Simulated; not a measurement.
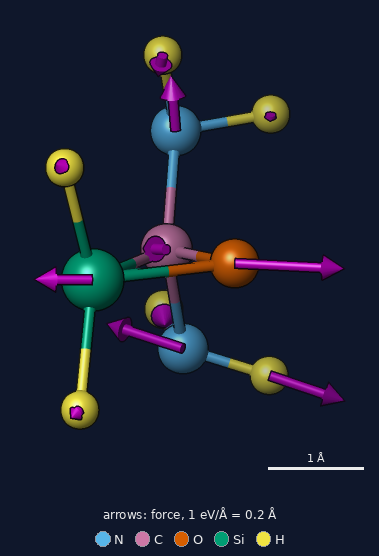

Starting geometry of CH6N2OSi (coarse preliminary run) with the computed forces as purple arrows. The picture is a ball-and-stick view, seen from a free direction.

The start comes from a force field.

Level of theory: RKS PBE-D4/def2-SVP. Settings: force threshold 0.03 eV/Å; at most 200 steps.

> What follows when this structure is relaxed?

It isn't relaxed: the largest force vector, on the O atom, is 5.92 eV/Å. The final displacements follow the starting forces only in part (cosine between the two patterns 0.34). After 6 accepted moves (7 points after the start) the energy has fallen by 21.9 kcal/mol. The largest force component goes from 5.8 to 0.015 eV/Å. The line search rejected the trial step at point 4 of the run, counted from 0. An H atom moves most after the best rigid fit: 0.32 Å. By element the largest moves are H 0.32 Å, O 0.24 Å, Si 0.10 Å, N 0.09 Å, C 0.08 Å. Near-neighbour distances that change, for instance: C–O 1.345 → 1.471 Å, O–Si 1.608 → 1.729 Å, H–N 0.951 → 1.027 Å, H–N 1.086 → 1.025 Å. Among the angles between lasting bonds that change: H–Si–H 122.6° → 112.7°, H–N–H 98.1° → 108.0°, C–Si–H 116.7° → 125.6°. Cost: 11 s on 4 threads of Arm Neoverse V1, with other jobs on the host.
